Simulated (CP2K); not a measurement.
**C2H2FN (fluoroacetonitrile) at AM1**

Aim: the energy change on altering one bond length of C2H2FN (fluoroacetonitrile) at AM1, from 2 runs. 

The results are computed with CP2K 2026.2.

4 further runs of the same task are left out: 2 that didn't finish, 2 set aside as unsound or not needed.

### 1 The structure to begin with

C2H2FN: 6 atoms, total charge 0, spin state singlet. SMILES: `N#CCF`. The shape is that of a PBE0-D4/def2-TZVP optimisation.

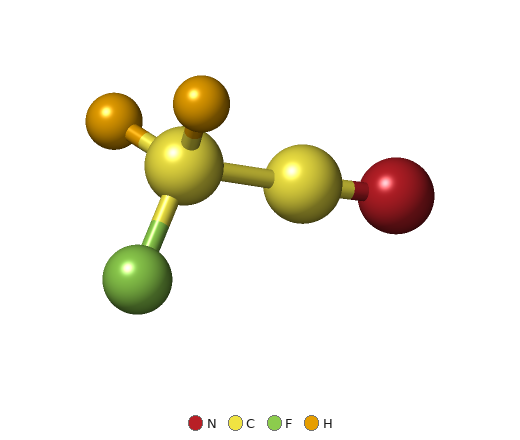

The structure, seen from a chosen angle (nitrogen red, carbon yellow, fluorine green, hydrogen amber).

### 2 Energy and gradient at AM1

The input, gas.inp:

```
&GLOBAL
   PROJECT gas
   RUN_TYPE ENERGY_FORCE
   PRINT_LEVEL MEDIUM
&END GLOBAL

&FORCE_EVAL
   METHOD Quickstep
   &DFT
      CHARGE 0
      MULTIPLICITY 1
      &QS
         METHOD AM1
         EPS_DEFAULT 1.0E-10
         &SE
            &COULOMB
               CUTOFF [angstrom] 50
               RC_RANGE [angstrom] 0
            &END COULOMB
            &EXCHANGE
               CUTOFF [angstrom] 50
               RC_RANGE [angstrom] 0
            &END EXCHANGE
         &END SE
      &END QS
      &POISSON
         PERIODIC NONE
         POISSON_SOLVER ANALYTIC
      &END POISSON
      &SCF
         SCF_GUESS ATOMIC
         EPS_SCF 1.0E-07
         MAX_SCF 40
         &OT ON
            MINIMIZER DIIS
            PRECONDITIONER FULL_ALL
         &END OT
         &OUTER_SCF
            EPS_SCF 1.0E-07
            MAX_SCF 5
         &END OUTER_SCF
      &END SCF
      &PRINT
         &MOMENTS
            PERIODIC F
            REFERENCE COM
            MAX_MOMENT 1
         &END MOMENTS
         &MO_CUBES
            NLUMO 3
            NHOMO -1
            WRITE_CUBE F
         &END MO_CUBES
         &HIRSHFELD OFF
         &END HIRSHFELD
      &END PRINT
   &END DFT
   &SUBSYS
      &CELL
         ABC [angstrom] 18.8 18.7 17.8
         PERIODIC NONE
      &END CELL
      &COORD
         N     -1.529900    -1.437900     0.378100
         C     -0.705300    -0.665400     0.173900
         C      0.326600     0.340600    -0.065100
         F      1.299700    -0.150000    -0.893200
         H      0.778700     0.627700     0.888400
         H     -0.127700     1.220900    -0.528300
      &END COORD
      &TOPOLOGY
         &CENTER_COORDINATES
         &END CENTER_COORDINATES
      &END TOPOLOGY
   &END SUBSYS
   &PRINT
      &FORCES ON
      &END FORCES
   &END PRINT
&END FORCE_EVAL
```

Launch:

```sh
$ OMP_NUM_THREADS=1 cp2k.psmp gas.inp > gas.out
```

Output:

```text
CP2K| version string:                                       CP2K version 2026.2
 CP2K| Input file name                                                   gas.inp

 GLOBAL| Basis set file name                                           BASIS_SET
 GLOBAL| Potential file name                                           POTENTIAL
 GLOBAL| Coordinate file name                                      __STD_INPUT__
 GLOBAL| Method name                                                        CP2K
 GLOBAL| Project name                                                        gas
 GLOBAL| Run type                                                   ENERGY_FORCE
 GLOBAL| FFT library                                                       FFTW3
 GLOBAL| Diagonalization library                                       ScaLAPACK
 GLOBAL| Global print level                                               MEDIUM
 GLOBAL| Total number of message passing processes                             1
 GLOBAL| Number of threads for this process                                    1
 GLOBAL| CPU model name                                                  UNKNOWN

 CELL| Volume [angstrom^3]:                                          6257.768000
 CELL| Vector a [angstrom]:      18.800     0.000     0.000   |a| =    18.800000
 CELL| Vector b [angstrom]:       0.000    18.700     0.000   |b| =    18.700000
 CELL| Vector c [angstrom]:       0.000     0.000    17.800   |c| =    17.800000
 CELL| Angle (b,c), alpha [degree]:                                    90.000000
 CELL| Angle (a,c), beta  [degree]:                                    90.000000
 CELL| Angle (a,b), gamma [degree]:                                    90.000000
 CELL| Numerically orthorhombic:                                             YES
 CELL| Periodicity                                                          NONE

 GENERATE|  Preliminary Number of Bonds generated:                             0
 GENERATE|  Achieved consistency in connectivity generation.

                                   2008 - 2015

 SEMIEMPIRICAL|                             Coulomb Integral cutoff/taper values
 SEMIEMPIRICAL| Cutoff [a.u.]                                             94.486
 SEMIEMPIRICAL| Taper  [a.u.]                                             94.486
 SEMIEMPIRICAL| Range  [a.u.]                                              0.000

 SEMIEMPIRICAL|                            Exchange Integral cutoff/taper values
 SEMIEMPIRICAL| Cutoff [a.u.]                                             94.486
 SEMIEMPIRICAL| Taper  [a.u.]                                             94.486
 SEMIEMPIRICAL| Range  [a.u.]                                              0.000

 ATOMIC KIND INFORMATION

  1. Atomic kind: N                                     Number of atoms:       1

     Orbital Basis Set                                           Nitrogen_STO-6G

       Number of orbital shell sets:                                           2
       Number of orbital shells:                                               2
       Number of primitive Cartesian functions:                               12
       Number of Cartesian basis functions:                                    4
       Number of spherical basis functions:                                    4
       Norm type:                                                              2

     AE Potential information for                                       Nitrogen
       Gaussian exponent of the core charge distribution:               3.555556
       Electronic configuration (s p d ...):                       2   3   0   0

  2. Atomic kind: C                                     Number of atoms:       2

     Orbital Basis Set                                             Carbon_STO-6G

       Number of orbital shell sets:                                           2
       Number of orbital shells:                                               2
       Number of primitive Cartesian functions:                               12
       Number of Cartesian basis functions:                                    4
       Number of spherical basis functions:                                    4
       Norm type:                                                              2

     AE Potential information for                                         Carbon
       Gaussian exponent of the core charge distribution:               3.373250
       Electronic configuration (s p d ...):                       2   2   0   0

  3. Atomic kind: F                                     Number of atoms:       1

     Orbital Basis Set                                           Fluorine_STO-6G

       Number of orbital shell sets:                                           2
       Number of orbital shells:                                               2
       Number of primitive Cartesian functions:                               12
       Number of Cartesian basis functions:                                    4
       Number of spherical basis functions:                                    4
       Norm type:                                                              2

     AE Potential information for                                       Fluorine
       Gaussian exponent of the core charge distribution:               3.858025
       Electronic configuration (s p d ...):                       2   5   0   0

  4. Atomic kind: H                                     Number of atoms:       2

     Orbital Basis Set                                           Hydrogen_STO-6G

       Number of orbital shell sets:                                           1
       Number of orbital shells:                                               1
       Number of primitive Cartesian functions:                                6
       Number of Cartesian basis functions:                                    1
       Number of spherical basis functions:                                    1
       Norm type:                                                              2

     AE Potential information for                                       Hydrogen
       Gaussian exponent of the core charge distribution:              12.500000
       Electronic configuration (s p d ...):                       1   0   0   0

 MOLECULE KIND INFORMATION

 All atoms are their own molecule, skipping detailed information

 TOTAL NUMBERS AND MAXIMUM NUMBERS

  Total number of            - Atomic kinds:                                   4
                             - Atoms:                                          6
                             - Shell sets:                                    10
                             - Shells:                                        10
                             - Primitive Cartesian functions:                 60
                             - Cartesian basis functions:                     18
                             - Spherical basis functions:                     18

  Maximum angular momentum of the orbital basis functions:                     1

 MODULE QUICKSTEP: ATOMIC COORDINATES IN ANGSTROM

   Atom Kind Element         X             Y             Z       Z(eff)     Mass
      1    1 N     7      7.985200      8.020600      9.280500   5.0000  14.0067
      2    2 C     6      8.809800      8.793100      9.076300   4.0000  12.0107
      3    2 C     6      9.841700      9.799100      8.837300   4.0000  12.0107
      4    3 F     9     10.814800      9.308500      8.009200   7.0000  18.9984
      5    4 H     1     10.293800     10.086200      9.790800   1.0000   1.0079
      6    4 H     1      9.387400     10.679400      8.374100   1.0000   1.0079

 SCF PARAMETERS         Density guess:                                    ATOMIC
                        --------------------------------------------------------
                        max_scf:                                              40
                        max_scf_history:                                       0
                        max_diis:                                              4
                        --------------------------------------------------------
                        eps_scf:                                        1.00E-07
                        eps_scf_history:                                0.00E+00
                        eps_diis:                                       0.00E+00
                        eps_eigval:                                     1.00E-05
                        --------------------------------------------------------
                        level_shift [a.u.]:                             0.000000
                        --------------------------------------------------------
                        Outer loop SCF in use
                        No variables optimised in outer loop
                        eps_scf                                         1.00E-07
                        max_scf                                                5
                        No outer loop optimization
                        step_size                                       5.00E-01

 PW_GRID| Information for grid number                                          1
 PW_GRID| Cutoff [a.u.]                                                      1.0
 PW_GRID| spherical cutoff:                                                   NO
 PW_GRID|   Bounds   1             -7       7                Points:          15
 PW_GRID|   Bounds   2             -7       7                Points:          15
 PW_GRID|   Bounds   3             -7       7                Points:          15
 PW_GRID| Volume element (a.u.^3)   12.51         Volume (a.u.^3)     42229.5122
 PW_GRID| Grid span                                                    FULLSPACE

 POISSON| Solver                                                        ANALYTIC
 POISSON| Periodicity                                                       NONE

 Extrapolation method: initial_guess

 Number of electrons:                                                         22
 Number of occupied orbitals:                                                 11
 Number of molecular orbitals:                                                11

 Number of orbital functions:                                                 18
 Number of independent orbital functions:                                     18

 SCF WAVEFUNCTION OPTIMIZATION

  ----------------------------------- OT ---------------------------------------
  Minimizer      : DIIS                : direct inversion
                                         in the iterative subspace
                                         using   7 DIIS vectors
                                         safer DIIS on
  Preconditioner : FULL_ALL            : diagonalization, state selective
  Precond_solver : DEFAULT
  stepsize       :    0.15000000                  energy_gap     :    0.08000000
  eps_taylor     :   0.10000E-15                  max_taylor     :             4
  ----------------------------------- OT ---------------------------------------

  Step     Update method      Time    Convergence         Total energy    Change
  ------------------------------------------------------------------------------
     1 OT DIIS     0.15E+00    0.0     0.55896091       -29.6464652636 -2.96E+01
     2 OT DIIS     0.15E+00    0.0     0.44082803       -32.4188563699 -2.77E+00
     3 OT DIIS     0.15E+00    0.0     0.22123390       -34.3824347806 -1.96E+00
[... 36 lines of this table left out ...]
    40 OT DIIS     0.15E+00    0.0     0.00018967       -35.8362835656 -1.22E-06

  Leaving inner SCF loop after reaching    40 steps.

  Core-core repulsion energy [eV]:                           1243.43171113613039
  Core Hamiltonian energy [eV]:                             -1582.10079044412669
  Two-electron integral energy [eV]:                        -1272.97157757763307
  Electronic energy [eV]:                                   -2218.58657923294322

  Total energy [eV]:                                         -975.15486809681272

  Atomic reference energy [eV]:                               974.18175438781691
  Heat of formation [kcal/mol]:                               -22.44053701013443

  outer SCF iter =    1 RMS gradient =   0.19E-03 energy =        -35.8362835656

  ----------------------------------- OT ---------------------------------------
  Minimizer      : DIIS                : direct inversion
                                         in the iterative subspace
                                         using   7 DIIS vectors
                                         safer DIIS on
  Preconditioner : FULL_ALL            : diagonalization, state selective
  Precond_solver : DEFAULT
  stepsize       :    0.15000000                  energy_gap     :    0.08000000
  eps_taylor     :   0.10000E-15                  max_taylor     :             4
  ----------------------------------- OT ---------------------------------------

  Step     Update method      Time    Convergence         Total energy    Change
  ------------------------------------------------------------------------------
     1 OT DIIS     0.15E+00    0.0     0.00035585       -35.8362850134 -1.45E-06
     2 OT DIIS     0.15E+00    0.0     0.00020698       -35.8362879795 -2.97E-06
     3 OT DIIS     0.15E+00    0.0     0.00003723       -35.8362895420 -1.56E-06
[... 4 lines of this table left out ...]
     8 OT DIIS     0.15E+00    0.0     0.00000008       -35.8362896074 -9.95E-13

  *** SCF run converged in     8 steps ***

  Core-core repulsion energy [eV]:                           1243.43171113613039
  Core Hamiltonian energy [eV]:                             -1582.08842818913058
  Two-electron integral energy [eV]:                        -1272.99663089560909
  Electronic energy [eV]:                                   -2218.58674363693490

  Total energy [eV]:                                         -975.15503250080474

  Atomic reference energy [eV]:                               974.18175438781691
  Heat of formation [kcal/mol]:                               -22.44432825655730

  outer SCF iter =    2 RMS gradient =   0.85E-07 energy =        -35.8362896074
  outer SCF loop converged in   2 iterations or   48 steps

 POPULATION ANALYSIS

  # Atom   Element   Kind        Atomic population                    Net charge
       1      N         1                 5.005192                     -0.005192
       2      C         2                 4.186706                     -0.186706
       3      C         2                 3.878928                      0.121072
       4      F         3                 7.149103                     -0.149103
       5      H         4                 0.890032                      0.109968
       6      H         4                 0.890039                      0.109961
 # Total charge                          22.000000                     -0.000000

 SE_DIPOLE| Dipole type                                             non-periodic
 SE_DIPOLE| Moment [a.u.]          -0.27412214      -0.90711587      -0.20446427
 SE_DIPOLE| Moment [Debye]         -0.69674891      -2.30565835      -0.51969628
 SE_DIPOLE| Derivative [a.u.]       0.00000000       0.00000000       0.00000000

 *** WARNING in qs_scf_post_se.F:140 :: Printing of MO cube files not ***
 *** implemented for Semi-Empirical method.                           ***

 ENERGY| Total FORCE_EVAL ( QS ) energy [hartree]            -35.836289607368279

 FORCES| Atomic forces [hartree/bohr]
 FORCES|   Atom     x               y               z               |f|
 FORCES|      1 -2.74407962E-02 -2.66056022E-02  6.41624974E-03   3.87559495E-02
 FORCES|      2  1.79465534E-02  2.34173653E-02 -1.67390680E-03   2.95508670E-02
 FORCES|      3 -6.84895330E-03 -1.83769867E-02 -3.28841271E-03   1.98855591E-02
 FORCES|      4  1.79963704E-02 -4.35413008E-03 -1.33303735E-02   2.28150533E-02
 FORCES|      5  9.67736716E-03  6.07630895E-03  2.23433911E-02   2.50958182E-02
 FORCES|      6 -1.13305415E-02  1.98430447E-02 -1.04669478E-02   2.51333362E-02
 FORCES| Sum     3.60822483E-16 -6.10622664E-16 -2.22044605E-16
 FORCES| Total atomic force                                       7.43207043E-16

 MEMORY| Estimated peak process memory [MiB]                                 139

 -------------------------------------------------------------------------------
 ----                             MULTIGRID INFO                            ----
 -------------------------------------------------------------------------------
 total grid count     :          1806              cutoff [a.u.]            1.00

 -------------------------------------------------------------------------------
 -                                                                             -
 -                                T I M I N G                                  -
 -                                                                             -
 -------------------------------------------------------------------------------
 SUBROUTINE                       CALLS  ASD         SELF TIME        TOTAL TIME
                                MAXIMUM       AVERAGE  MAXIMUM  AVERAGE  MAXIMUM
 CP2K                                 1  1.0    0.003    0.003    0.373    0.373
 qs_forces                            1  2.0    0.000    0.000    0.366    0.366
 qs_energies                          1  3.0    0.000    0.000    0.364    0.364
 scf_env_do_scf                       1  4.0    0.000    0.000    0.362    0.362
 scf_env_do_scf_inner_loop           48  5.0    0.003    0.003    0.353    0.353
 qs_scf_new_mos                      48  6.0    0.000    0.000    0.321    0.321
 qs_scf_loop_do_ot                   48  7.0    0.000    0.000    0.321    0.321
 ot_scf_mini                         48  8.0    0.000    0.000    0.306    0.306
 dbcsr_multiply_generic            1039 11.3    0.017    0.017    0.279    0.279
 ot_mini                             48  9.0    0.000    0.000    0.212    0.212
 qs_ot_get_derivative                48 10.0    0.000    0.000    0.165    0.165
 make_m2s                          2078 12.3    0.008    0.008    0.114    0.114
 qs_ot_get_derivative_diag           39 11.0    0.000    0.000    0.108    0.108
 multiply_cannon                   1039 12.3    0.049    0.049    0.080    0.080
 qs_ot_get_p                         50  8.9    0.000    0.000    0.068    0.068
 -------------------------------------------------------------------------------

 -------------------------------------------------------------------------------
```

Run time: 0.6 s. Hardware: 1 thread of Arm Neoverse V1, shared host.

(Part 1 of 2 ends here.)
